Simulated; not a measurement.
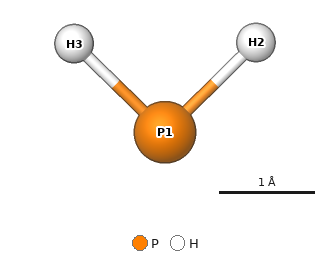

The input geometry (ball-and-stick view, seen on its broad side; atoms are numbered from 1 in the order of the input).

# PH$_{2}$ (charge −1): geometry relaxation

System: PH$_{2}$ (phosphanide), charge −1, SMILES [PH2-].
Method: BCCD(T)/DZP (Dunning-Hay), RHF, sfX2C.

The geometry comes from this level: GFN2-xTB. Figures and captions count atoms from 1; the log counts them from 0 in places.

Input file:
```yaml
crystal:
  periodic: [false, false, false]
  atoms:
    - {symbol: P, position_ang: [0.498920, -0.293580, 0.245050]}
    - {symbol: H, position_ang: [0.105590, 0.990220, 0.165130]}
    - {symbol: H, position_ang: [-0.604500, -0.696650, -0.410180]}
basis:
  gaussian:
    orbitals: DZPDunning-Hay.json
total_charge: -1
hamiltonian:
  pseudopotentials: {relativity: scalar}
correlation:
  method: bccd_t
accuracy: low
relax: {}
output: {orbitals: {seedname: orbitals}}
```

Hardware: 1 thread of Intel Xeon (Granite Rapids), 192 GiB of memory available, shared host.

Launch command:
```bash
dft run molecule.yaml --threads 1 --pin off --max-ram 2610MiB --events-out events.jsonl --progress --plain --runs-dir runs
```

The program's output:
```
The last accepted step is kept in runs//last_step.txt (removed where the run ends without a failure and the disk answers)
Functional definition: HF
  name "HF"
  exchange = exact_x
  correlation = 0
324 factors; integrals over basis functions are off by at most 2.1e-4 eV
mean field evaluation 1: about -9321.6104 eV, gradient 1.1e1 eV
mean field evaluation 2: about -9321.6110 eV, gradient 1.1e1 eV
mean field evaluation 4: about -9322.1775 eV, gradient 8.2e-1 eV
mean field evaluation 8: about -9322.1817 eV, gradient 1.1e-4 eV
mean field evaluation 16: about -9322.1817 eV, gradient 1.1e-6 eV
mean field -9322.18171843 eV, -342.5838593508 hartree, gradient 1.1e-6 eV, S^2 0.000000; 0 other end points of the search recorded, 0 dependent functions left out
5 core orbitals not correlated: weight in the atoms' cores, before any rotation towards them, 1.000 or more for the frozen orbitals, at most 0.000 for the correlated occupied ones
reference -9322.18171843 eV, -342.5838593508 hartree; 4, 4 occupied and 24, 24 virtual orbitals, 324 factors
second order -3.24557124 eV of doubles, -0.00000000 eV of singles
cycle   1  -3.68900474 eV  change   -4.4e-1 eV  update   4.8e-2
cycle   2  -3.82354906 eV  change   -1.3e-1 eV  update   1.4e-2
cycle   3  -3.83530238 eV  change   -1.2e-2 eV  update   3.5e-3
cycle   4  -3.83442231 eV  change    8.8e-4 eV  update   9.0e-4
cycle   5  -3.83427201 eV  change    1.5e-4 eV  update   2.3e-4
cycle   6  -3.83424381 eV  change    2.8e-5 eV  update   5.5e-5
cycle   7  -3.83425288 eV  change   -9.1e-6 eV  update   1.6e-5
cycle   8  -3.83425307 eV  change   -1.9e-7 eV  update   3.9e-6
perturbative correction -0.08435616 eV, -0.0031000316 hartree
the calculation of the forces begins
relax step   1: F+E_penalty+E_count = -9326.10032766 eV  Δ(F+E_penalty+E_count) = +0.000e0 eV  max|allowed force component| = 2.135e0 eV/Å  Δτ_max = 0.0000 Å  (43 SCF iters, accepted)
these checks for a lower state are left out or cut short: starts, cluster_reference, orbital_swaps, neighbouring_geometries, increment
324 factors; integrals over basis functions are off by at most 1.9e-4 eV
mean field -9322.32169812 eV, -342.5890035094 hartree, gradient 2.6e-6 eV, S^2 0.000000; 0 other end points of the search recorded, 0 dependent functions left out
5 core orbitals not correlated: weight in the atoms' cores, before any rotation towards them, 1.000 or more for the frozen orbitals, at most 0.000 for the correlated occupied ones
reference -9322.32169812 eV, -342.5890035094 hartree; 4, 4 occupied and 24, 24 virtual orbitals, 324 factors
second order -3.22337844 eV of doubles, -0.00000000 eV of singles
cycle   1  -3.66845219 eV  change   -4.5e-1 eV  update   4.9e-2
cycle   2  -3.80801353 eV  change   -1.4e-1 eV  update   1.5e-2
cycle   3  -3.82104471 eV  change   -1.3e-2 eV  update   3.8e-3
cycle   4  -3.82020799 eV  change    8.4e-4 eV  update   1.0e-3
cycle   5  -3.82004725 eV  change    1.6e-4 eV  update   2.7e-4
cycle   6  -3.82001299 eV  change    3.4e-5 eV  update   6.8e-5
cycle   7  -3.82002381 eV  change   -1.1e-5 eV  update   2.0e-5
cycle   8  -3.82002418 eV  change   -3.6e-7 eV  update   4.9e-6
perturbative correction -0.08620988 eV, -0.0031681545 hartree
the calculation of the forces begins
relax step   2: F+E_penalty+E_count = -9326.22793218 eV  Δ(F+E_penalty+E_count) = -1.276e-1 eV  max|allowed force component| = 8.883e-1 eV/Å  Δτ_max = 0.0463 Å  (34 SCF iters, accepted)
these checks for a lower state are left out or cut short: starts, cluster_reference, orbital_swaps, neighbouring_geometries, increment
324 factors; integrals over basis functions are off by at most 1.6e-4 eV
mean field evaluation 32: about -9322.3267 eV, gradient 3.6e-6 eV
mean field -9322.32665683 eV, -342.5891857386 hartree, gradient 2.8e-6 eV, S^2 0.000000; 0 other end points of the search recorded, 0 dependent functions left out
5 core orbitals not correlated: weight in the atoms' cores, before any rotation towards them, 1.000 or more for the frozen orbitals, at most 0.000 for the correlated occupied ones
reference -9322.32665683 eV, -342.5891857386 hartree; 4, 4 occupied and 24, 24 virtual orbitals, 324 factors
second order -3.22244855 eV of doubles, -0.00000000 eV of singles
cycle   1  -3.66962627 eV  change   -4.5e-1 eV  update   5.0e-2
cycle   2  -3.81468189 eV  change   -1.5e-1 eV  update   1.6e-2
cycle   3  -3.82913794 eV  change   -1.4e-2 eV  update   4.2e-3
cycle   4  -3.82829201 eV  change    8.5e-4 eV  update   1.2e-3
cycle   5  -3.82809596 eV  change    2.0e-4 eV  update   3.4e-4
cycle   6  -3.82804917 eV  change    4.7e-5 eV  update   8.6e-5
cycle   7  -3.82806055 eV  change   -1.1e-5 eV  update   2.4e-5
cycle   8  -3.82806092 eV  change   -3.6e-7 eV  update   5.7e-6
cycle   9  -3.82805971 eV  change    1.2e-6 eV  update   1.0e-6
perturbative correction -0.08923732 eV, -0.0032794110 hartree
the calculation of the forces begins
relax step   3: F+E_penalty+E_count = -9326.24395386 eV  Δ(F+E_penalty+E_count) = -1.602e-2 eV  max|allowed force component| = 3.490e-1 eV/Å  Δτ_max = 0.0486 Å  (34 SCF iters, accepted)
these checks for a lower state are left out or cut short: starts, cluster_reference, orbital_swaps, neighbouring_geometries, increment
324 factors; integrals over basis functions are off by at most 1.6e-4 eV
mean field -9322.35029417 eV, -342.5900543947 hartree, gradient 2.1e-6 eV, S^2 0.000000; 0 other end points of the search recorded, 0 dependent functions left out
5 core orbitals not correlated: weight in the atoms' cores, before any rotation towards them, 1.000 or more for the frozen orbitals, at most 0.000 for the correlated occupied ones
reference -9322.35029417 eV, -342.5900543947 hartree; 4, 4 occupied and 24, 24 virtual orbitals, 324 factors
second order -3.21142839 eV of doubles, -0.00000000 eV of singles
cycle   1  -3.65841485 eV  change   -4.5e-1 eV  update   5.0e-2
cycle   2  -3.80278917 eV  change   -1.4e-1 eV  update   1.6e-2
cycle   3  -3.81702179 eV  change   -1.4e-2 eV  update   4.1e-3
cycle   4  -3.81620273 eV  change    8.2e-4 eV  update   1.1e-3
cycle   5  -3.81602634 eV  change    1.8e-4 eV  update   3.1e-4
cycle   6  -3.81598410 eV  change    4.2e-5 eV  update   8.2e-5
cycle   7  -3.81599670 eV  change   -1.3e-5 eV  update   2.4e-5
cycle   8  -3.81599703 eV  change   -3.3e-7 eV  update   5.8e-6
cycle   9  -3.81599577 eV  change    1.3e-6 eV  update   1.1e-6
perturbative correction -0.08825577 eV, -0.0032433399 hartree
the calculation of the forces begins
relax step   4: F+E_penalty+E_count = -9326.25454571 eV  Δ(F+E_penalty+E_count) = -1.059e-2 eV  max|allowed force component| = 6.260e-2 eV/Å  Δτ_max = 0.0396 Å  (34 SCF iters, accepted)
these checks for a lower state are left out or cut short: starts, cluster_reference, orbital_swaps, neighbouring_geometries, increment
324 factors; integrals over basis functions are off by at most 1.7e-4 eV
mean field -9322.34880488 eV, -342.5899996645 hartree, gradient 1.9e-6 eV, S^2 0.000000; 0 other end points of the search recorded, 0 dependent functions left out
5 core orbitals not correlated: weight in the atoms' cores, before any rotation towards them, 1.000 or more for the frozen orbitals, at most 0.000 for the correlated occupied ones
reference -9322.34880488 eV, -342.5899996645 hartree; 4, 4 occupied and 24, 24 virtual orbitals, 324 factors
second order -3.21401701 eV of doubles, -0.00000000 eV of singles
cycle   1  -3.66086803 eV  change   -4.5e-1 eV  update   5.0e-2
cycle   2  -3.80492441 eV  change   -1.4e-1 eV  update   1.6e-2
cycle   3  -3.81908444 eV  change   -1.4e-2 eV  update   4.1e-3
cycle   4  -3.81825998 eV  change    8.2e-4 eV  update   1.1e-3
cycle   5  -3.81808187 eV  change    1.8e-4 eV  update   3.1e-4
cycle   6  -3.81803981 eV  change    4.2e-5 eV  update   8.1e-5
cycle   7  -3.81805183 eV  change   -1.2e-5 eV  update   2.3e-5
cycle   8  -3.81805239 eV  change   -5.7e-7 eV  update   5.7e-6
cycle   9  -3.81805109 eV  change    1.3e-6 eV  update   1.1e-6
perturbative correction -0.08820765 eV, -0.0032415714 hartree
the calculation of the forces begins
relax step   5: F+E_penalty+E_count = -9326.25506363 eV  Δ(F+E_penalty+E_count) = -5.179e-4 eV  max|allowed force component| = 1.862e-3 eV/Å  Δτ_max = 0.0084 Å  (28 SCF iters, accepted)
324 factors; integrals over basis functions are off by at most 1.7e-4 eV
mean field evaluation 64: about -9322.3488 eV, gradient 1.2e-1 eV
mean field -9322.34880488 eV, -342.5899996645 hartree, gradient 1.9e-6 eV, S^2 0.000000; 1 other end points of the search recorded, 0 dependent functions left out
5 core orbitals not correlated: weight in the atoms' cores, before any rotation towards them, 1.000 or more for the frozen orbitals, at most 0.000 for the correlated occupied ones
reference -9322.34880488 eV, -342.5899996645 hartree; 4, 4 occupied and 24, 24 virtual orbitals, 324 factors
second order -3.21401701 eV of doubles, -0.00000000 eV of singles
cycle   1  -3.66086803 eV  change   -4.5e-1 eV  update   5.0e-2
cycle   2  -3.80492441 eV  change   -1.4e-1 eV  update   1.6e-2
cycle   3  -3.81908444 eV  change   -1.4e-2 eV  update   4.1e-3
cycle   4  -3.81825998 eV  change    8.2e-4 eV  update   1.1e-3
cycle   5  -3.81808187 eV  change    1.8e-4 eV  update   3.1e-4
cycle   6  -3.81803981 eV  change    4.2e-5 eV  update   8.1e-5
cycle   7  -3.81805183 eV  change   -1.2e-5 eV  update   2.3e-5
cycle   8  -3.81805239 eV  change   -5.7e-7 eV  update   5.7e-6
cycle   9  -3.81805109 eV  change    1.3e-6 eV  update   1.1e-6
```

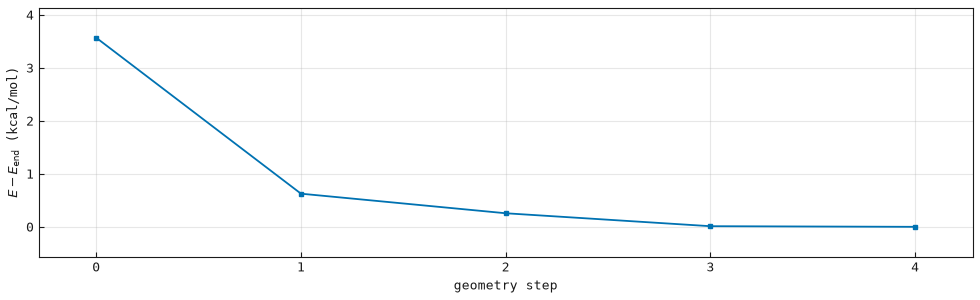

Progress of the relaxation, step by step (the first geometry is step 0 here and step 1 in the log).

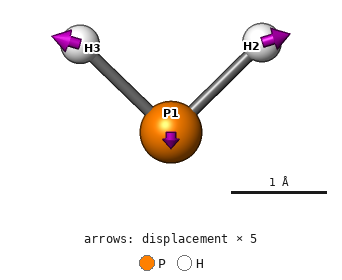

The starting structure with the displacements as pink arrows, magnified 5 times (ball-and-stick view, seen on its broad side). The two geometries are laid on each other by the best rigid fit. The largest moves after the best rigid fit, 0.064 Å, are those of H2 and H3. By element the largest moves are H 0.064 Å, P 0.037 Å. Distances before and after: P1–H2 1.345 → 1.428 Å. After 4 geometry steps the energy has fallen by 3.57 kcal/mol. Largest force component: 2.1 eV/Å at the start, 0.0019 eV/Å at the end. (Atoms are counted from 1 in the order of the input.)

```
perturbative correction -0.08820765 eV, -0.0032415714 hartree
the calculation of the forces begins
Total energy: -9326.25506363 eV, -342.7335520257 hartree
Relativity: scalar
Atom 0 at     0.528313    -0.310889     0.259485 Å, force    -0.000002     0.000001    -0.000001 eV/Å
Atom 1 at     0.113675     1.053008     0.176371 Å, force     0.000784     0.001861     0.000635 eV/Å
Atom 2 at    -0.641978    -0.742129    -0.435857 Å, force    -0.000782    -0.001862    -0.000634 eV/Å
Dipole moment:    -0.092509     0.054437    -0.045437 e Å
```

Trajectory as extended XYZ (Å, eV, eV/Å), 5 frames, from step=1 to step=5:
```
3
Properties=species:S:1:pos:R:3:forces:R:3 step=1 energy=-9326.10033
P     0.4989   -0.2936    0.2450    2.1354  -1.2574   1.0488
H     0.1056    0.9902    0.1651   -0.5187   1.9339  -0.0794
H    -0.6045   -0.6966   -0.4102   -1.6168  -0.6765  -0.9693
3
Properties=species:S:1:pos:R:3:forces:R:3 step=2 energy=-9326.22793
P     0.5096   -0.2999    0.2503    0.8883  -0.5230   0.4362
H     0.1172    1.0337    0.1763   -0.2545   0.7122  -0.0645
H    -0.6268   -0.7338   -0.4265   -0.6337  -0.1892  -0.3718
3
Properties=species:S:1:pos:R:3:forces:R:3 step=3 energy=-9326.24395
P     0.5482   -0.3226    0.2692   -0.3490   0.2054  -0.1714
H     0.0931    1.0335    0.1629    0.2108  -0.0164   0.1151
H    -0.6412   -0.7110   -0.4321    0.1382  -0.1890   0.0563
3
Properties=species:S:1:pos:R:3:forces:R:3 step=4 energy=-9326.25455
P     0.5258   -0.3094    0.2582   -0.0086   0.0050  -0.0042
H     0.1180    1.0595    0.1794   -0.0210  -0.0626  -0.0184
H    -0.6438   -0.7501   -0.4377    0.0296   0.0576   0.0226
3
Properties=species:S:1:pos:R:3:forces:R:3 step=5 energy=-9326.25506
P     0.5283   -0.3109    0.2595    0.0000   0.0000   0.0000
H     0.1137    1.0530    0.1764    0.0008   0.0019   0.0006
H    -0.6420   -0.7421   -0.4359   -0.0008  -0.0019  -0.0006
```

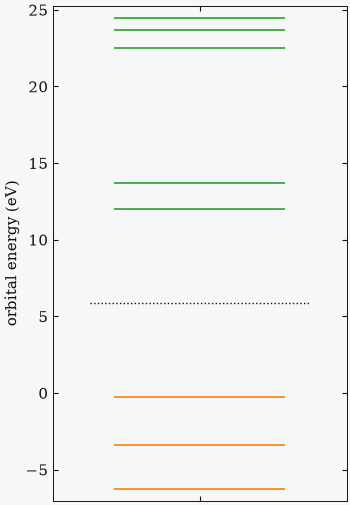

Orbital energies near the frontier (SCF reference); the dotted line parts filled from empty levels, and levels within 0.02 eV of each other stand side by side. Highest filled −0.25 eV, lowest empty 12.02 eV, 12.27 eV apart.

Results in brief:

| quantity | value |
| --- | --- |
| outcome | converged |
| total energy | −342.733552 hartree |
| SCF energy | −342.590000 hartree |
| MP2 energy | −342.708113 hartree |
| correlation energy | −0.143552 hartree |
| (T) correction | −0.003242 hartree |
| basis functions | 33 |
| largest force | 0.002 eV/Å |
| T1 diagnostic | 0.008 |
| SCF solution under orbital rotations | stable |
| HOMO of the SCF reference | −0.25 eV |
| LUMO of the SCF reference | 12.02 eV |
| wall time | 2.4 s |
| peak memory | 0.17 GiB |

Remarks:

The input asks for low accuracy.
